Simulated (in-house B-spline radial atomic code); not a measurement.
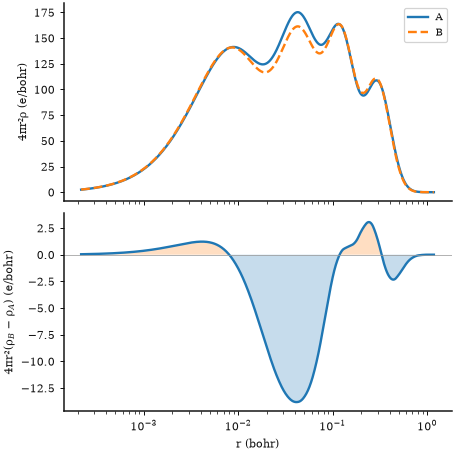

Two charge states of uranium were computed: U³⁸⁺ in [Ne] 3s1 3p6 3d10 4s2 4p6 4d10 4f9 (open shells shared over both j by 2j + 1); U³⁹⁺ in [He] 2s2 2p5 3s2 3p5 3d10 4s2 4p6 4d10 4f9 (2p1/2: 2, 2p3/2: 3, 3p1/2: 1, 3p3/2: 4, 4f5/2: 3.8571, 4f7/2: 5.1429). All numbers are computed, not measured: Dirac-Hartree-Fock, average of configuration, Fermi nucleus, basis-set limit (an in-house B-spline radial code).

The plot shows both radial densities and the radial density of run B less that of run A; on the logarithmic r axis, areas aren't charges.

**Which run is A and which is B? Where does the charge move?**

A is U³⁸⁺ in [Ne] 3s1 3p6 3d10 4s2 4p6 4d10 4f9 (open shells shared over both j by 2j + 1); B is U³⁹⁺ in [He] 2s2 2p5 3s2 3p5 3d10 4s2 4p6 4d10 4f9 (2p1/2: 2, 2p3/2: 3, 3p1/2: 1, 3p3/2: 4, 4f5/2: 3.8571, 4f7/2: 5.1429). B holds 0.37 electrons more than A where the difference is positive (most at r = 0.24 bohr) and 1.4 electrons fewer where it is negative (most at r = 0.041 bohr), a net change of −1. The energy of B less that of A is 18.41 keV.

Of two timed runs behind this, the shorter took 0.78 s of wall time and the longer 0.82 s, on one thread (processor not recorded).
